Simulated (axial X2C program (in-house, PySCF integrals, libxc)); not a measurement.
BiV: relativistic diatomic calculation

BiV, single determinant with Ω = 4. Level asked for: PBE0, two-component X2C with atomic mean-field Coulomb and Gaunt terms, Bi dyall-cv3z, V dyall-cv3z (cores contracted) (axial X2C program (in-house, PySCF integrals, libxc)).

## Input
```
{"zs": [83, 23], "q": 0, "bas": ["dyall-cv3z", "dyall-cv3z"], "levels": ["PBE0", "HF", "PBE"], "cc": true, "r0": 2.85, "thr": -1.0, "nmax": 90, "npts": 10, "nst": 2, "ntry": 6}
```

The line is the task of a batch: nuclear charges, charge, bases, the levels to run, a first guess of the distance and further settings. This report covers PBE0 with spin-orbit coupling. The log is that of the reference distance 2.779 Å, started from orbitals converged before.

Hardware: 1 thread of Arm Neoverse N1, 16 GiB of memory available, shared host.

The run was one of a batch that the task file lists, launched with:
```bash
python <driver script> task.json out
```

## Output
```
two-component X2C + atomic mean field  PBE0
basis functions 271  fitting functions 1498  grid points 5804
iter        total energy     max residual
   1     -22491.774405995     5.24e-05
   2     -22491.774405996     5.03e-06
converged
one-electron -31455.73533573  Coulomb 9070.94308192  exact exchange -110.55133215  xc functional -338.62814255  nuclear repulsion 363.51180124  atomic mean-field constant -21.31447872
```

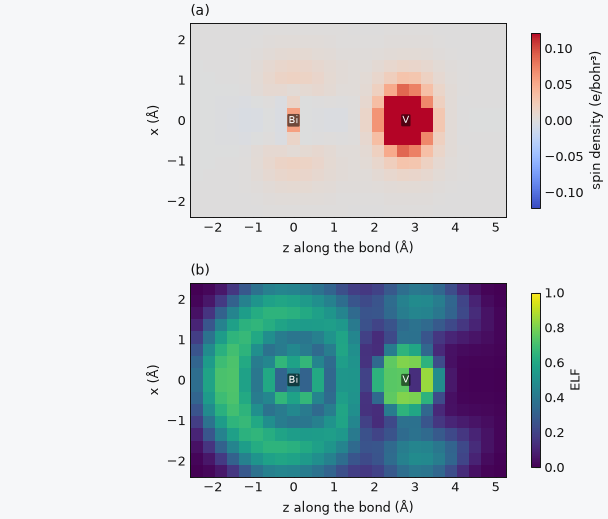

**Figure 1.** (a) spin density; (b) electron localisation function, in a plane that holds the axis, at 2.78 Å, on points 0.3 Å apart (one half computed, the other mirrored); the structure near the nuclei is finer than these points.

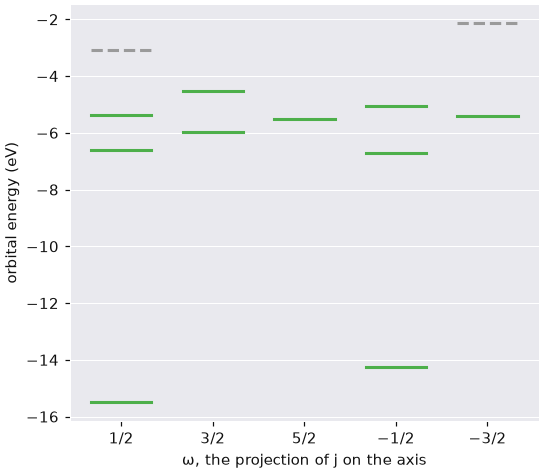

**Figure 2.** Orbital energies near the frontier at 2.78 Å, filled (solid) and empty (dashed). The highest filled spinor (3/2; 62 % Bi p, 23 % V d) lies at −4.52 eV, the lowest empty one (1/2; 57 % Bi p, 21 % V d) at −3.09 eV.

## Outcome

| quantity | value |
| --- | --- |
| outcome | not converged in a step after the SCF shown |
| wall time | 16 s |
| peak memory | 0.73 GiB |

## Diagnosis

The SCF whose log is shown converged, but a later step did not. The run therefore gave no full result.
